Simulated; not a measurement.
# Single-point calculation of HfSiSe

- system: HfSiSe (P4/nmm, 6 atoms in the cell)
- method: DFT, r2SCAN, plane waves, PAW, no spin polarisation

The structure was built on a prototype by a generator; it need not be a known phase. Figures and captions count atoms from 1; the log counts them from 0 in places.

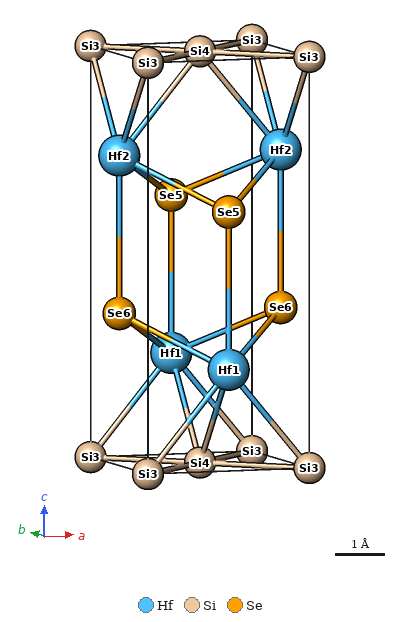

*The structure as given in the input (ball-and-stick view of the cell of the calculation, seen slightly off an axis; atoms are numbered from 1 in the order of the input).*

### The input
```yaml
crystal:
  lattice:
    - [3.5682589342, 0.0, 0.0]
    - [0.0, 3.5682589342, 0.0]
    - [0.0, 0.0, 8.6104254961]
  atoms:
    - { symbol: Hf, position: [0.5, 0.0, 0.2461233796] }
    - { symbol: Hf, position: [0.0, 0.5, 0.7538766204] }
    - { symbol: Si, position: [0.0, 0.0, 0.0] }
    - { symbol: Si, position: [0.5, 0.5, 0.0] }
    - { symbol: Se, position: [0.5, 0.0, 0.6300407967] }
    - { symbol: Se, position: [0.0, 0.5, 0.3699592033] }
basis:
  ecutwfc: 500
  ecutrho_ratio: 4
kpoints:
  mp_grid: { grid: [8, 8, 4] }
hamiltonian:
  xc: r2scan
scf:
  occupations: { method: gaussian, width: 0.05 }
  lower_state_search: light
output:
  forces: true
  stress: true
```

Machine: 8 threads of Arm Neoverse V1, 24 GiB of memory available, shared host.

Launch command:
```bash
dft run input.yaml --threads 8 --pin off --max-ram 15360MiB --backend cpu --events-out ev --progress --plain --runs-dir out
```

### The program's output
```
Engine: dft, aarch64-unknown-linux-gnu
Pseudopotentials: kind: paw
Pseudopotential: Hf, paw, valence charge 26, recommended cutoff 500 eV (meta_gga), Hf.paw
Pseudopotential: Si, paw, valence charge 4, recommended cutoff 500 eV (meta_gga), Si.paw
Pseudopotential: Se, paw, valence charge 16, recommended cutoff 500 eV (meta_gga), Se.paw
Functional definition: r2SCAN
  parameter k0 = 0.174
  parameter k1 = 0.065
  parameter a1 = 4.9479
  exchange = r2scan_x(k0 = k0, k1 = k1, a1 = a1)
  correlation = r2scan_c
Crystal: 6 atoms, lattice volume = 109.632 Å³
Basis set: ecut = 500 eV, 2799 PW (Γ), exchange–correlation on 108×108×256 points (64 copies of the dense FFT grid, shifted against one another)
Bands: 52, of which v1, the nominal top of the filled ones, is band 46 counted from 1 (45 counted from 0)
Symmetry: 16 space group operations
Space group: P4/nmm (ITA 129), of the structure as read, at distance tolerance 4.8e-5 Å
k-points: 45 of 256
Non-local potential: Hf, projectors of the file, l = 0: 3, l = 1: 2, l = 2: 2, l = 3: 3
Non-local potential: Si, projectors of the file, l = 0: 2, l = 1: 2, l = 2: 2
Non-local potential: Se, projectors of the file, l = 0: 2, l = 1: 2, l = 2: 3, l = 3: 1
PAW form: soft (Blöchl's): semilocal exchange-correlation on the pseudo side does not see the compensation charge
PAW frozen core: Hf, regenerated for the run's functional (the file was generated under x = pbe(κ = 0.804, μ = 0.2195149727645171), c = pbe(β = 0.06672455060314922))
PAW frozen core: Si, regenerated for the run's functional (the file was generated under x = pbe(κ = 0.804, μ = 0.2195149727645171), c = pbe(β = 0.06672455060314922))
PAW frozen core: Se, regenerated for the run's functional (the file was generated under x = pbe(κ = 0.804, μ = 0.2195149727645171), c = pbe(β = 0.06672455060314922))
PAW one-centre angular grid: Hf, 974 points (default); XC on 160 Gauss nodes
PAW one-centre angular grid: Si, 302 points (default); XC on 160 Gauss nodes
PAW one-centre angular grid: Se, 590 points (default); XC on 160 Gauss nodes
Initial density: superposition of atomic densities (neutral atoms: chi_scale 0, normalization atom), corrected by the library's trained network
Initial wavefunctions: pseudopotential atomic-orbital guess
Functional: x = r2scan, c = r2scan; τ floored in thin density (d = 2e-4 eV/Å³)
SCF iter   1: F=—  HF=-43707.010475 eV  |F-HF|=—  |Δ(HF+E_count)|=         —  Δρ=6.90e-3  dr2=8.16e-2  dr2_τ=8.35e-2  ethr=1.77e-3  ⟨swp⟩=5.8  Hψ=8084  notcnv=0
preconditioner: auto → Resta (q_TF=auto, 2.650 Å⁻¹)  ε∞=6.0  [insulator: Δε(μ)=0.316 eV  Ē_g=11.928 eV  σ=0.050 eV  W_gap=0.65  n_scr=38 (ndim 8)  ℏωp=26.5 eV  f_vac=0.000  D(μ)=1.00/eV (n_scr^D=2)  ε∞_Penn≈6.0]
SCF iter   2: F=—  HF=-43707.098513 eV  |F-HF|=—  |Δ(HF+E_count)|=   8.80e-2  Δρ=3.86e-3  dr2=1.67e-2  dr2_τ=2.17e-3  ethr=8.87e-5  ⟨swp⟩=2.6  Hψ=5104  notcnv=0  defer=73
preconditioner: auto → Kerker (q_TF=auto, 2.650 Å⁻¹)  [metal: Δε(μ)=0.050 eV  Ē_g=11.675 eV  σ=0.050 eV  W_gap=0.50  n_scr=38 (ndim 8)  ℏωp=26.5 eV  f_vac=0.000  D(μ)=0.84/eV (n_scr^D=2)]
SCF iter   3: F=—  HF=-43707.097679 eV  |F-HF|=—  |Δ(HF+E_count)|=   8.34e-4  Δρ=2.71e-3  dr2=7.76e-3  dr2_τ=2.52e-4  ethr=1.82e-5  ⟨swp⟩=2.0  Hψ=3345  notcnv=0  defer=73
SCF iter   4: F=—  HF=-43707.098974 eV  |F-HF|=—  |Δ(HF+E_count)|=   1.29e-3  Δρ=7.80e-4  dr2=6.93e-4  dr2_τ=4.64e-5  ethr=8.44e-6  ⟨swp⟩=2.1  Hψ=3600  notcnv=0  defer=73
SCF iter   5: F=—  HF=-43707.099005 eV  |F-HF|=—  |Δ(HF+E_count)|=   3.06e-5  Δρ=2.40e-4  dr2=8.03e-5  dr2_τ=2.93e-6  ethr=7.53e-7  ⟨swp⟩=2.0  Hψ=4248  notcnv=0  defer=73
SCF iter   6: F=—  HF=-43707.099013 eV  |F-HF|=—  |Δ(HF+E_count)|=   8.05e-6  Δρ=1.09e-4  dr2=1.81e-5  dr2_τ=8.90e-7  ethr=8.73e-8  ⟨swp⟩=2.0  Hψ=4322  notcnv=0  defer=73
SCF iter   7: F=—  HF=-43707.099017 eV  |F-HF|=—  |Δ(HF+E_count)|=   4.03e-6  Δρ=2.90e-5  dr2=1.85e-6  dr2_τ=6.13e-8  ethr=1.97e-8  ⟨swp⟩=2.0  Hψ=3530  notcnv=0  defer=73
SCF iter   8: F=—  HF=-43707.099017 eV  |F-HF|=—  |Δ(HF+E_count)|=   3.27e-7  Δρ=9.91e-6  dr2=1.55e-7  dr2_τ=7.51e-9  ethr=2.01e-9  ⟨swp⟩=2.0  Hψ=4338  notcnv=0  defer=73
SCF iter   9: F=-43707.099017 eV  HF=-43707.099017 eV  |F-HF|=3.03e-9  |Δ(HF+E_count)|=   1.76e-9  Δρ=2.06e-6  dr2=5.91e-9  dr2_τ=5.02e-10  ethr=1.09e-10  ⟨swp⟩=4.0  Hψ=8694  notcnv=0
SCF 1 converged in 9 iterations: F = -43707.099017 eV  dr2 = 5.91e-9
  greatest PAW one-centre occupation: 1.000 electrons in one spin orbital (limit 2), on the Se atom at site 5 (counted from 0), in its partial waves of l = 2
```

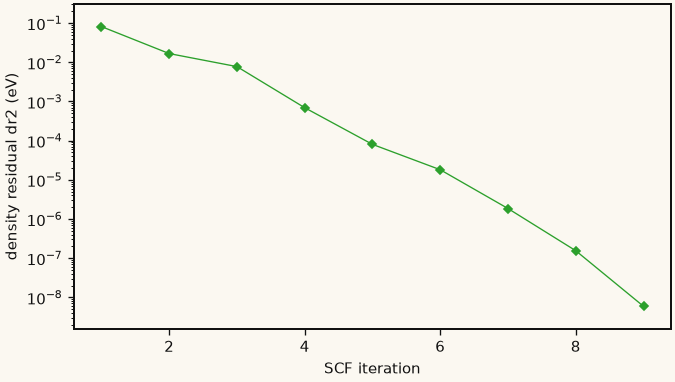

*Convergence of the self-consistent field: density residual dr2 against the SCF iteration.*

The residual falls at every step.

```
SCF converged after 9 iterations
Free energy (F): -43707.099017 eV
Harris-Foulkes:  -43707.099017 eV  (|F-HF|=3.03e-9)
Internal energy: -43707.097926 eV  (E = F + TS)
E sigma→0 (E₀):  -43707.098471 eV
Entropy (-TS):   -0.001091 eV (-0.182 meV/atom)
Fermi energy:    15.392922 eV
--- Per-component energies (eV) ---
  E_band       = -737.377141
  E_kinetic    = 1171.643864
  E_local      = -17269.900204  (includes V_loc(G=0)·N_el)
  E_nonlocal   = -3640.207946
  E_hartree    = 8301.038577
  E_xc         = -870.589139
  E_vxc        = -903.110272  (∫ρ·V_xc dr)
  E_paw        = -18789.760962  (= ΣΔE_a)
  E_vpaw       = 3259.324125  (= ΣTr[D̂ρ^β])
  E_aug_tail   = -0.000419  (compensation charges beyond the density's cutoff)
  E_vtau       = 42.799305  (kinetic-family band-sum trace: ∫τ·v_τ [+ j·A + Jᵃ·Aᵃ] dr)
  E_ewald      = -12606.282334
  E_core_change = -3.039363  (= ΣΔE_core)
  E_smearing   = -0.001091  (= −TS)
  E_closure    = -0.000000  (closes the sum)
  Σ components = -43707.099017   (vs F -43707.099017, Δ=0.00e0)
--- Forces (eV/Å), atoms counted from 1 ---
  atom   1  Hf     0.00000000     0.00000000     0.00893571
  atom   2  Hf     0.00000000     0.00000000    -0.00893571
  atom   3  Si     0.00000000     0.00000000    -0.00000000
  atom   4  Si     0.00000000     0.00000000     0.00000000
  atom   5  Se     0.00000000     0.00000000     0.01667179
  atom   6  Se     0.00000000     0.00000000    -0.01667179
  max |Σ_I F_I| component: 0.00e0 eV/Å
--- Stress (GPa, compression-positive) ---
        0.488631       0.000000       0.000000
        0.000000       0.488631       0.000000
        0.000000       0.000000       0.587777
  P = ⅓ Tr σ = 0.5217 GPa (5.217 kbar)
```

### Summary

- outcome: converged
- space group (tolerance 0.01 Å): P4/nmm (129)
- electrons treated: 92
- free energy: −43707.0990 eV
- Fermi energy: 15.393 eV
- pressure: 0.52 GPa
- largest force (length of the vector): 0.017 eV/Å
- wall time: 5.5 s (CPU time 41 s)
- peak memory: 0.96 GiB

### Remarks

Settings chosen away from the usual ones: scf.lower_state_search = "light". Spin–orbit coupling is left out, which matters for Hf.
